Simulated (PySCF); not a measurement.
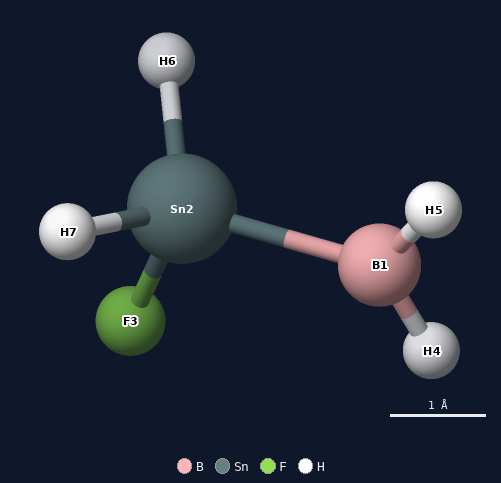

The structure as given in the input (ball-and-stick view, seen at a tilt; atoms are numbered from 1 in the order of the input). Sticks mark near contacts.

**SnBH₄F: single-point calculation**

The run: single-point calculation of SnBH₄F, SMILES [BH2][SnH2][F]. Method and program: RKS PBE0-D4/def2-TZVPP, density fitting (PySCF 2.14.0).

The geometry is a minimum found at another level. The geometry comes from this level: PBE0-D4/def2-TZVP.

## Input
```python
import json, numpy as np
from pyscf import gto, scf, dft, mp, cc
EV, BOHR = 27.211386245988, 0.529177210903
mol = gto.M(atom="""
B -1.057923 0.444507 -0.818114
Sn 0.666054 -0.156411 0.479478
F 0.465160 -2.046220 0.845697
H -1.872413 -0.362471 -1.142692
H -1.166364 1.573921 -1.188204
H 0.704322 0.543903 2.037352
H 2.211242 -0.058215 -0.242945
""", basis="def2-tzvpp", ecp={"Sn": "def2-svp"}, charge=0, spin=0, max_memory=4335, verbose=0)
def mean_field(mol, dm=None):
    mf = dft.RKS(mol, xc="pbe0").density_fit()
    mf.conv_tol = 1e-9; mf.grids.level = 4
    mf.kernel(dm0=dm)
    if not mf.converged: mf = mf.newton().run(mf.mo_coeff, mf.mo_occ)
    assert mf.converged
    return mf
def d4(mol):
    from pyscf.dispersion.dftd4 import DFTD4Dispersion
    real = gto.M(atom=[(mol.atom_pure_symbol(i), mol.atom_coord(i)) for i in range(7)], unit='B', charge=mol.charge, spin=None, basis='def2-svp', verbose=0)
    r = DFTD4Dispersion(real, xc="pbe0", atm=True).get_dispersion(grad=True); return r["energy"], r["gradient"]
def energy_and_gradient(mol, dm=None):
    mf = mean_field(mol, dm); e, g = d4(mol)
    return mf, (mf.e_tot + e) * EV, (mf.nuc_grad_method().kernel()[:7] + g) * EV / BOHR
out = {}
mf = mean_field(mol); e = d4(mol)[0]
out.update(energy=(mf.e_tot + e) * EV, converged=True, dispersion=e * EV)
out['s2'] = mf.spin_square()[0]; out['nelec'] = mol.nelec
print(f"Total energy {out['energy']:.6f} eV, <S^2> {out['s2']:.4f}")
json.dump(out, open("out.json", "w"), default=float)
```

Run on 2 threads of Intel Xeon @ 2.60GHz, 23 GiB of memory available, shared host.

Launched with:
```bash
OMP_NUM_THREADS=2 python run.py
```

## Log
```
Total energy -9287.067932 eV, <S^2> 0.0000
```

## Summary

- outcome: converged
- total energy: −9287.0679 eV
- dispersion energy: −0.0878 eV
- wall time: 11 s (CPU time 20 s)
- peak memory: 0.62 GiB
